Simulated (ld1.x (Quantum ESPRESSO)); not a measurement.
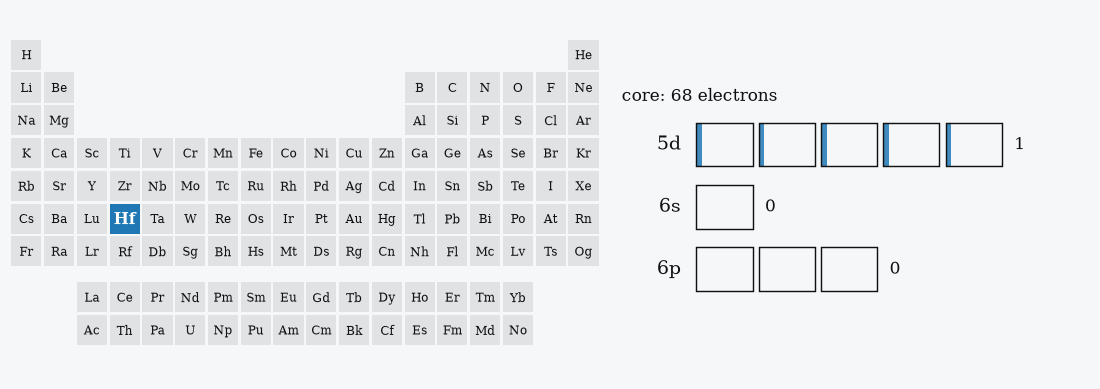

Left, the place of hafnium in the periodic table; right, the valence shells of the reference configuration: a box for each of the 2l + 1 orbitals, shaded by the share of the shell that is filled, with the electron count at the right. The shells are those of the unaltered input.

Hf: pseudopotential generation

System: hafnium (Hf, Z = 72), core [Xe] 4f14, reference valence 5d1 6s0 6p0 (an ion of charge +3), valence charge 4. (This line and the method describe the unaltered input from which the odd one was made.)
Method: TM potential, LDA (PZ), scalar-relativistic, made with ld1.x (Quantum ESPRESSO) 7.5.

**Input**
```
 &input
   title='Hf', zed=72., rel=1, dft='PZ', iswitch=3,
   config='[Xe] 4f14 5d1 6s0 6p0',
   nld=3, rlderiv=3.10, eminld=-4.0, emaxld=5.0, deld=0.02
 /
 &inputp
   pseudotype=2, zval=7.5, tm=.true., lloc=2,
   nlcc=.true., rcore=2.60,
   file_pseudopw='Hf.UPF', file_wfcaegen='ae.wfc', file_wfcncgen='nc.wfc', file_beta='beta', file_chi='chi'
 /
3
6S  1  0   0.00   0.00  2.50  2.50  0.0
6P  2  1   0.00   0.00  2.85  2.85  0.0
5D  3  2   1.00   0.00  2.60  2.60  0.0
 &test
   configts(1)='5d1 6s0 6p0'
 /
```

Run as:
```bash
ld1.x < Hf.in > Hf.out
```

**The program's output**
```
     Program LD1 v.7.5

 %%%%%%%%%%%%%%%%%%%%%%%%%%%%%%%%%%%%%%%%%%%%%%%%%%%%%%%%%%%%%%%%%%%%%%%%%%%%%%
     Error in routine ld1_readin (1):
     supplied (  7.50) and calculated (  4.00) valence charge do not match
 %%%%%%%%%%%%%%%%%%%%%%%%%%%%%%%%%%%%%%%%%%%%%%%%%%%%%%%%%%%%%%%%%%%%%%%%%%%%%%

     stopping ...
```

**What the run reported**

| quantity | value |
| --- | --- |
| outcome | refused by the program |
| hardware | 1 CPU thread, shared host |

**Diagnosis**

One thing in this input was made wrong on purpose: valence charge typed as zval=7.5. The generator stopped with the message “ld1_readin: supplied (  7.50) and calculated (  4.00) valence charge do not match”.

Timing: the run behind this lasted 0.01 s of wall time on one thread (processor not recorded).
